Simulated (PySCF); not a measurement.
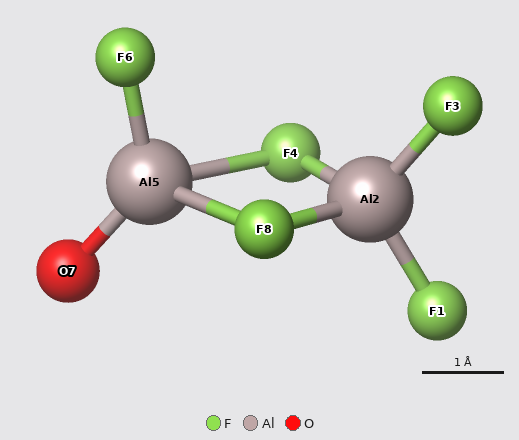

**Figure 1.** The input geometry (ball-and-stick view, seen at a tilt; atoms are numbered from 1 in the order of the input). Sticks mark near contacts. Bond lengths as drawn: Al–F 1.66 to 2.02 Å and Al–O 1.61 Å.

Geometry relaxation of Al$_{2}$OF$_{5}$ (charge −1)

Al$_{2}$OF$_{5}$, charge −1, SMILES [O-][Al-]1([F])[F+][Al-]([F])([F])[F+]1, computed with PBE0-D3(BJ)/def2-SVP geometry optimisation, gas phase (PySCF 2.14.0).

### Input file
```
{"job": {"xc": "PBE0", "basis": "def2-SVP", "d3": "d3bj", "grid": 2, "kind": "geom", "shake": 0.01}, "charge": -1, "multiplicity": 1}
F      1.768429     1.882821     0.008934
Al     0.269345     1.195507     0.247288
F     -0.815322     2.293138     0.865450
F     -0.288953     0.402985    -1.138022
Al    -0.230547    -1.445071    -0.339662
F     -1.842695    -1.603404     0.102611
O      0.804336    -2.523520    -0.934174
F      0.381483    -0.231010     1.159675
```

The first line tells a small driver script what to run in PySCF; the rest is the geometry in Å.

Command:
```bash
OMP_NUM_THREADS=1 python <driver script> task.json out
```

### The program's output
```
step   0  E = -1058.42989986  max force = 0.041648
step   1  E = -1058.43496059  max force = 0.021266
step   2  E = -1058.43642645  max force = 0.010819
step   3  E = -1058.43672696  max force = 0.004114
step   4  E = -1058.43680672  max force = 0.000655
step   5  E = -1058.43681642  max force = 0.000679
step   6  E = -1058.43684082  max force = 0.000654
step   7  E = -1058.43685110  max force = 0.000669
step   8  E = -1058.43685861  max force = 0.000452
step   9  E = -1058.43686038  max force = 0.000219
optimisation converged
```

### Trajectory as extended XYZ (Å, eV, eV/Å), 10 frames, from step=0 to step=9
```
8
Properties=species:S:1:pos:R:3:forces:R:3 step=0 energy=-28801.34458
F     1.7684    1.8828    0.0089    0.0725   0.0115  -0.0308
Al    0.2693    1.1955    0.2473    0.7555   2.1417   0.5480
F    -0.8153    2.2931    0.8655   -0.2198   0.0170   0.0587
F    -0.2889    0.4030   -1.1380   -0.4850  -1.1356  -0.5718
Al   -0.2306   -1.4451   -0.3397   -0.0965  -0.2432   0.0333
F    -1.8427   -1.6034    0.1026   -0.1600   0.4460   0.1441
O     0.8043   -2.5235   -0.9342    0.4456  -0.0644  -0.1699
F     0.3815   -0.2310    1.1597   -0.3123  -1.1728  -0.0117
8
Properties=species:S:1:pos:R:3:forces:R:3 step=1 energy=-28801.48229
F     1.7857    1.9313    0.0223    0.0976   0.0795   0.0001
Al    0.2933    1.2494    0.2617   -0.4648  -1.0936  -0.2046
F    -0.8565    2.2822    0.8758    0.0522   0.0566   0.0063
F    -0.2888    0.2805   -1.1139    0.2706   0.5616  -0.0335
Al   -0.2258   -1.4979   -0.3498   -0.2132   0.1829   0.0944
F    -1.8447   -1.3846    0.1486    0.0583  -0.2587  -0.0875
O     0.8365   -2.5624   -0.9552   -0.1243   0.0070   0.0471
F     0.3460   -0.3265    1.0826    0.3236   0.4646   0.1777
8
Properties=species:S:1:pos:R:3:forces:R:3 step=2 energy=-28801.52218
F     1.7938    1.9289    0.0243    0.0511   0.0213  -0.0028
Al    0.2994    1.2426    0.2596   -0.1484  -0.5563  -0.1484
F    -0.8256    2.3015    0.8755   -0.0253  -0.0064   0.0102
F    -0.2790    0.3081   -1.1259    0.0551   0.2499   0.1410
Al   -0.2472   -1.4815   -0.3420   -0.1002  -0.0104   0.0102
F    -1.8752   -1.4761    0.1299    0.1722   0.0530  -0.0439
O     0.8194   -2.5397   -0.9453   -0.0279  -0.0131   0.0070
F     0.3601   -0.3119    1.0960    0.0233   0.2620   0.0267
8
Properties=species:S:1:pos:R:3:forces:R:3 step=3 energy=-28801.53035
F     1.7928    1.9218    0.0279    0.0180  -0.0032  -0.0010
Al    0.2980    1.2299    0.2589   -0.0516  -0.2115  -0.0715
F    -0.8260    2.2894    0.8768   -0.0308  -0.0058   0.0111
F    -0.2763    0.3174   -1.1300    0.0345   0.1011   0.0769
Al   -0.2476   -1.4777   -0.3437   -0.0094  -0.0258  -0.0208
F    -1.8697   -1.4544    0.1277    0.0346   0.0411  -0.0049
O     0.8104   -2.5438   -0.9466   -0.0093  -0.0078   0.0014
F     0.3639   -0.3106    1.1014    0.0140   0.1119   0.0088
8
Properties=species:S:1:pos:R:3:forces:R:3 step=4 energy=-28801.53252
F     1.7924    1.9149    0.0332   -0.0036  -0.0051   0.0027
Al    0.2970    1.2203    0.2598   -0.0113   0.0321   0.0046
F    -0.8323    2.2744    0.8799   -0.0086  -0.0036   0.0038
F    -0.2709    0.3244   -1.1325    0.0228  -0.0067  -0.0068
Al   -0.2464   -1.4756   -0.3477    0.0137  -0.0134  -0.0198
F    -1.8648   -1.4252    0.1260   -0.0337   0.0085   0.0088
O     0.8025   -2.5500   -0.9507   -0.0033  -0.0042  -0.0004
F     0.3681   -0.3113    1.1042    0.0239  -0.0076   0.0070
8
Properties=species:S:1:pos:R:3:forces:R:3 step=5 energy=-28801.53279
F     1.7925    1.9149    0.0370   -0.0029  -0.0001   0.0030
Al    0.2971    1.2196    0.2613   -0.0144   0.0349   0.0136
F    -0.8349    2.2707    0.8820   -0.0015  -0.0033   0.0010
F    -0.2671    0.3256   -1.1331    0.0201  -0.0134  -0.0134
Al   -0.2465   -1.4754   -0.3499   -0.0017  -0.0022  -0.0087
F    -1.8653   -1.4183    0.1244   -0.0172   0.0024   0.0029
O     0.7998   -2.5523   -0.9533   -0.0043  -0.0045  -0.0003
F     0.3702   -0.3127    1.1038    0.0219  -0.0139   0.0019
8
Properties=species:S:1:pos:R:3:forces:R:3 step=6 energy=-28801.53345
F     1.7918    1.9183    0.0541    0.0021   0.0126   0.0027
Al    0.2976    1.2176    0.2683   -0.0166   0.0120   0.0271
F    -0.8435    2.2580    0.8912    0.0103  -0.0022  -0.0045
F    -0.2512    0.3297   -1.1357    0.0073  -0.0202  -0.0173
Al   -0.2479   -1.4748   -0.3593   -0.0336   0.0296   0.0211
F    -1.8676   -1.3961    0.1164    0.0295  -0.0083  -0.0120
O     0.7881   -2.5607   -0.9641   -0.0058  -0.0065  -0.0009
F     0.3784   -0.3200    1.1014    0.0068  -0.0171  -0.0162
8
Properties=species:S:1:pos:R:3:forces:R:3 step=7 energy=-28801.53373
F     1.7906    1.9225    0.0668    0.0025   0.0123   0.0021
Al    0.2979    1.2162    0.2736   -0.0072  -0.0029   0.0221
F    -0.8480    2.2504    0.8977    0.0075  -0.0014  -0.0039
F    -0.2408    0.3323   -1.1374   -0.0005  -0.0152  -0.0116
Al   -0.2491   -1.4740   -0.3657   -0.0250   0.0344   0.0245
F    -1.8684   -1.3841    0.1101    0.0305  -0.0085  -0.0118
O     0.7801   -2.5656   -0.9718   -0.0052  -0.0068  -0.0013
F     0.3834   -0.3257    1.0989   -0.0026  -0.0120  -0.0201
8
Properties=species:S:1:pos:R:3:forces:R:3 step=8 energy=-28801.53394
F     1.7888    1.9279    0.0808    0.0004   0.0057   0.0015
Al    0.2982    1.2145    0.2794    0.0061  -0.0098   0.0074
F    -0.8521    2.2426    0.9048   -0.0001  -0.0010  -0.0009
F    -0.2310    0.3351   -1.1388   -0.0059  -0.0041  -0.0023
Al   -0.2500   -1.4724   -0.3723    0.0005   0.0232   0.0144
F    -1.8684   -1.3739    0.1030    0.0109  -0.0046  -0.0049
O     0.7722   -2.5697   -0.9802   -0.0037  -0.0051  -0.0011
F     0.3880   -0.3322    1.0956   -0.0082  -0.0043  -0.0142
8
Properties=species:S:1:pos:R:3:forces:R:3 step=9 energy=-28801.53399
F     1.7879    1.9304    0.0863   -0.0012   0.0008   0.0013
Al    0.2982    1.2137    0.2819    0.0087  -0.0052  -0.0015
F    -0.8537    2.2395    0.9080   -0.0030  -0.0010   0.0010
F    -0.2283    0.3365   -1.1391   -0.0053   0.0018   0.0016
Al   -0.2498   -1.4713   -0.3749    0.0113   0.0099   0.0046
F    -1.8678   -1.3717    0.0999   -0.0019  -0.0019  -0.0005
O     0.7701   -2.5702   -0.9838   -0.0024  -0.0028  -0.0008
F     0.3891   -0.3349    1.0939   -0.0062  -0.0014  -0.0058
```

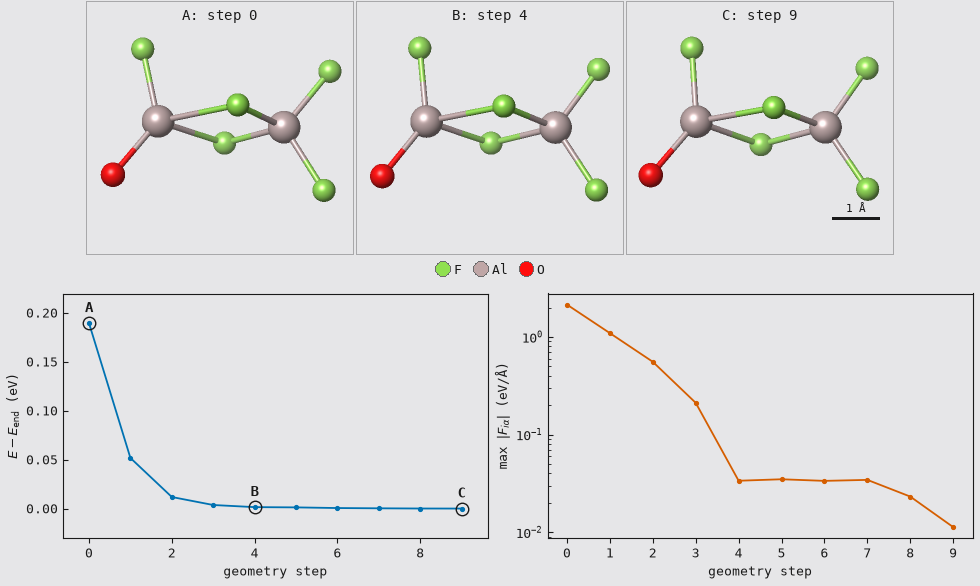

**Figure 2.** Frames of the relaxation (ball-and-stick view, seen at a tilt) above the curves, on which the letters mark them (steps are counted from 0).

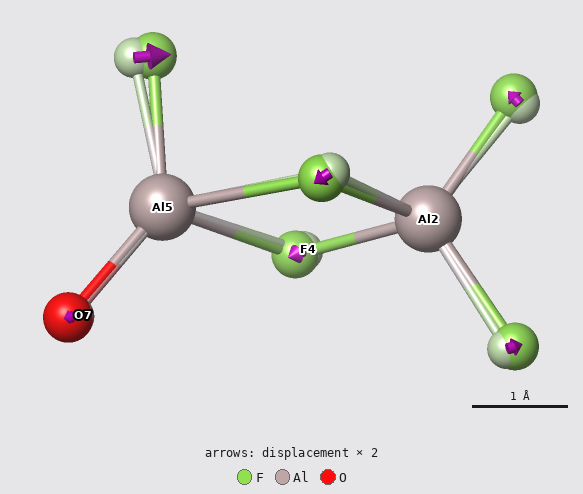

**Figure 3.** Start (faint) and end (solid) with the displacements as pink arrows, magnified 2 times (ball-and-stick view, seen at a tilt). The two geometries are laid on each other by the best rigid fit. Over 9 geometry steps the energy falls by 0.189 eV. The largest force component goes from 2.1 to 0.011 eV/Å. The atom that moves furthest after the best rigid fit is F6 (0.20 Å). By element the largest moves are F 0.20 Å, O 0.05 Å, Al 0.04 Å. Among the contacts that change: Al2–F4 1.691 → 1.751 Å, Al5–F8 2.024 → 1.964 Å, Al2–F8 1.697 → 1.751 Å, F4–Al5 2.014 → 1.963 Å. Among the angles that change: F6–Al5–O7 130.7° → 138.6°, F4–Al2–F8 93.9° → 87.1°, F4–Al5–F6 99.4° → 93.8°. (Atoms are counted from 1 in the order of the input.)

### Summary

| quantity | value |
| --- | --- |
| outcome | converged |
| total energy | −1058.436860 hartree |
| point group | Cs |
| hardware | 1 CPU thread, shared host |
| wall time | 62 s |
| peak memory | 0.58 GiB |

Hardware: one thread of Arm Neoverse V2. The machine was shared with other jobs.
